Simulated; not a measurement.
# C6H4F2 (1,3-difluorobenzene): PBE0/6-31G(d) (spherical functions)

What is the energy change on altering one bond length of C6H4F2 (1,3-difluorobenzene) at PBE0/6-31G* (spherical functions)? 

Program for the calculation: unnamed code.

33 further runs of the same task are left out: 33 set aside as unsound or not needed. Runs told in other sessions of the task aren't counted.

## Step 1: Starting point

C6H4F2: 12 atoms, total charge 0, spin state singlet. SMILES: `Fc1cccc(F)c1`. The coordinates come from a PBE0-D4/def2-TZVP relaxation.

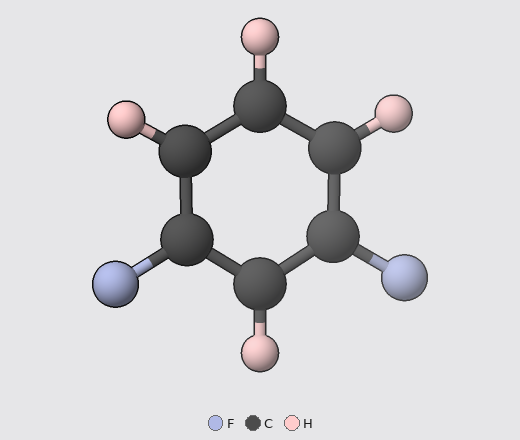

Viewed from a chosen angle; fluorine light blue, carbon dark grey, hydrogen pink.

## Step 2: A single-point energy at PBE0/6-31G(d) (spherical functions)

in.yaml

```yaml
crystal:
  periodic: [false, false, false]
  atoms:
    - {symbol: F, position_ang: [0.619220, -1.614780, 2.055810]}
    - {symbol: C, position_ang: [0.322940, -0.807060, 1.033310]}
    - {symbol: C, position_ang: [1.302290, 0.029170, 0.533120]}
    - {symbol: C, position_ang: [0.976280, 0.860160, -0.528010]}
    - {symbol: C, position_ang: [-0.297180, 0.856390, -1.076710]}
    - {symbol: C, position_ang: [-1.238430, 0.000440, -0.538180]}
    - {symbol: F, position_ang: [-2.470910, -0.016650, -1.054340]}
    - {symbol: C, position_ang: [-0.958450, -0.844460, 0.518360]}
    - {symbol: H, position_ang: [2.291500, 0.021050, 0.971580]}
    - {symbol: H, position_ang: [1.729470, 1.523770, -0.935360]}
    - {symbol: H, position_ang: [-0.566230, 1.499010, -1.904650]}
    - {symbol: H, position_ang: [-1.710490, -1.507050, 0.925080]}
basis:
  gaussian:
    orbitals: 6-31G_st_-spherical.json
output: {orbitals: {seedname: orbitals}}
accuracy: high
hamiltonian:
  xc: {name: PBE0}
```

The basis set 6-31G* is read from a file made from the Basis Set Exchange's data (not shown).

On the command line:

```sh
$ dft run in.yaml --threads 1 --pin off --max-ram 3480MiB --events-out events.jsonl --progress --plain --runs-dir runs
```

The program printed:

```text
Warning: RAYON_NUM_THREADS=1 ignored (pool sized by the plan → 1); use --threads N
Functional definition: PBE0
  name "PBE0"
  parameter a = 0.25
  parameter kappa = 0.804
  parameter beta = 0.06672455060314922
  exchange = (1 - a)*pbe_x(kappa = kappa, mu = beta*pi^2/3) + a*exact_x
  correlation = pbe_c(beta = beta)
2915 factors; integrals over basis functions are off by at most 1.2e-8 eV
mean field evaluation 1: about -11702.7218 eV, gradient 4.5e1 eV
mean field evaluation 2: about -11702.5091 eV, gradient 4.5e1 eV
mean field evaluation 4: about -11707.3794 eV, gradient 2.5e0 eV
mean field evaluation 8: about -11707.7603 eV, gradient 6.2e-1 eV
mean field evaluation 16: about -11707.7610 eV, gradient 1.5e-4 eV
mean field -11707.76097329 eV, -430.2522799629 hartree, gradient 6.5e-8 eV, S^2 0.000000; 0 other end points of the search recorded, 0 dependent functions left out
reference -11707.76097495 eV, -430.2522800241 hartree; 29, 29 occupied and 91, 91 virtual orbitals, 2915 factors
Total energy: -11707.76097495 eV, -430.2522800241 hartree
```

Run time: 16 s. Hardware: 1 thread of Arm Neoverse V2, shared host; peak memory 0.53 GiB.

## Step 3: The distorted shape

in.yaml

```yaml
crystal:
  periodic: [false, false, false]
  atoms:
    - symbol: F
      position_ang: [0.242623, -1.946587, 2.259486]
    - symbol: C
      position_ang: [-0.053657, -1.138867, 1.236986]
    - symbol: C
      position_ang: [0.925693, -0.302637, 0.736796]
    - symbol: C
      position_ang: [0.599683, 0.528353, -0.324334]
    - symbol: C
      position_ang: [-0.673777, 0.524583, -0.873034]
    - symbol: C
      position_ang: [-1.615027, -0.331367, -0.334504]
    - symbol: F
      position_ang: [-2.847507, -0.348457, -0.850664]
    - symbol: C
      position_ang: [-1.335047, -1.176267, 0.722036]
    - symbol: H
      position_ang: [1.914903, -0.310757, 1.175256]
    - symbol: H
      position_ang: [1.729470, 1.523770, -0.935360]
    - symbol: H
      position_ang: [-0.942827, 1.167203, -1.700974]
    - symbol: H
      position_ang: [-2.087087, -1.838857, 1.128756]
basis:
  gaussian:
    orbitals: 6-31G_st_-spherical.json
hamiltonian:
  xc: {name: PBE0}
accuracy: high
output: {orbitals: {seedname: orbitals}}
```

The basis set 6-31G* is read from a file made from the Basis Set Exchange's data (not shown).

On the command line:

```sh
$ dft run in.yaml --threads 1 --pin off --max-ram 3480MiB --events-out events.jsonl --progress --plain --runs-dir runs
```

The program printed:

```text
Warning: RAYON_NUM_THREADS=1 ignored (pool sized by the plan → 1); use --threads N
[... 7 set-up lines as earlier in the session ...]
2918 factors; integrals over basis functions are off by at most 7.4e-9 eV
mean field evaluation 1: about -11699.9223 eV, gradient 4.7e1 eV
mean field evaluation 2: about -11698.1660 eV, gradient 5.2e1 eV
mean field evaluation 4: about -11705.2252 eV, gradient 3.2e0 eV
mean field evaluation 8: about -11705.6011 eV, gradient 6.4e-1 eV
mean field evaluation 16: about -11705.6019 eV, gradient 2.0e-4 eV
mean field -11705.60186676 eV, -430.1729342616 hartree, gradient 4.5e-8 eV, S^2 0.000000; 0 other end points of the search recorded, 0 dependent functions left out
reference -11705.60186859 eV, -430.1729343287 hartree; 29, 29 occupied and 91, 91 virtual orbitals, 2918 factors
Total energy: -11705.60186859 eV, -430.1729343287 hartree
```

Run time: 17 s. Hardware: 1 thread of Arm Neoverse V2, shared host; peak memory 0.53 GiB.

## Step 4: Summary of results

Level: PBE0/6-31G* (spherical functions).

| quantity | value |
| --- | --- |
| first shape: total energy | -430.25228 Eh |
| first shape: HOMO energy | -7.05 eV |
| first shape: LUMO energy | -0.19 eV |
| first shape: HOMO–LUMO gap | 6.86 eV |
| distorted shape: total energy | -430.17293 Eh |
| distorted shape: HOMO energy | -7.18 eV |
| distorted shape: LUMO energy | -0.41 eV |
| distorted shape: HOMO–LUMO gap | 6.77 eV |
| energy change with the C4–H10 bond stretched from 1.083 to 1.625 Å | 2.159 eV |

**Reading.** With the C4–H10 bond stretched from 1.083 to 1.625 Å the energy rises by 2.16 eV (50 kcal/mol). The first shape isn't relaxed at this level, so the change isn't measured from a minimum.
